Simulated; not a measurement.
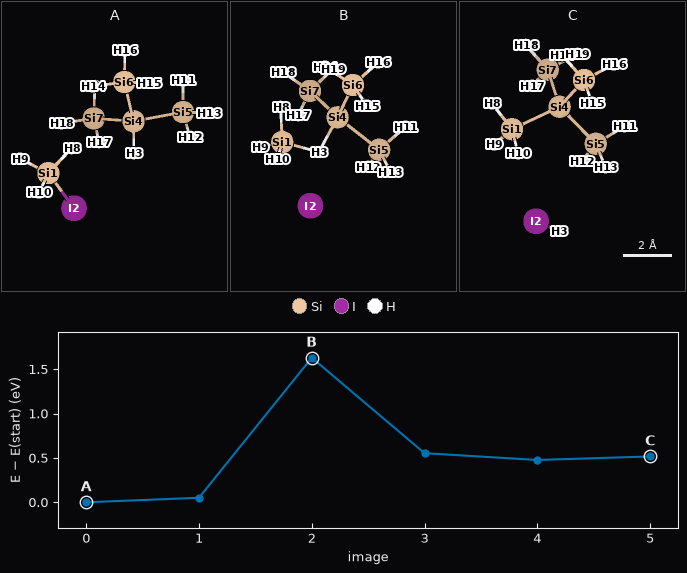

NEB run on Si₅H₁₃I, made up of SiH₃I and Si4H10. Images are numbered from 0 (start) to 5 (end). Frames A to C are images 0, 2, 5. Style: ball-and-stick. Shown from a free direction.

Method: RKS PBE-D4/def2-SVP. Run with 4 movable images; climbing image.

Describe the mechanism and the energy profile.

The highest point, image 2, lies 1.63 eV above the start and 1.11 eV above the end; the end is at +0.52 eV relative to the start. Breaking: H3–Si4 (1.49 → 1.71 at the top → 5.40 Å), Si1–I2 (2.44 → 3.05 at the top → 4.10 Å). Forming: I2–H3 (3.53 → 2.31 at the top → 1.61 Å), Si1–Si4 (4.39 → 2.72 at the top → 2.34 Å). The band converged in 24 iterations. The largest component of the band force went from 3.1 to 0.034 eV/Å. The climbing image converged on the top of the path. The largest force component is 0.30 eV/Å at the start and 0.34 eV/Å at the end; unless such forces sit on atoms held in place, that end is no minimum, and the barrier measured from it can be far off.

Limits of the set-up: the start holds two separate molecules, 2.8 Å apart at their closest, whose relative position is a soft coordinate.

The run took about 130 s of wall time on a shared GPU.

Hardware: one NVIDIA H100 GPU, with 4 threads of AMD EPYC 7R13. The host and GPU were shared, and the program was a development build.
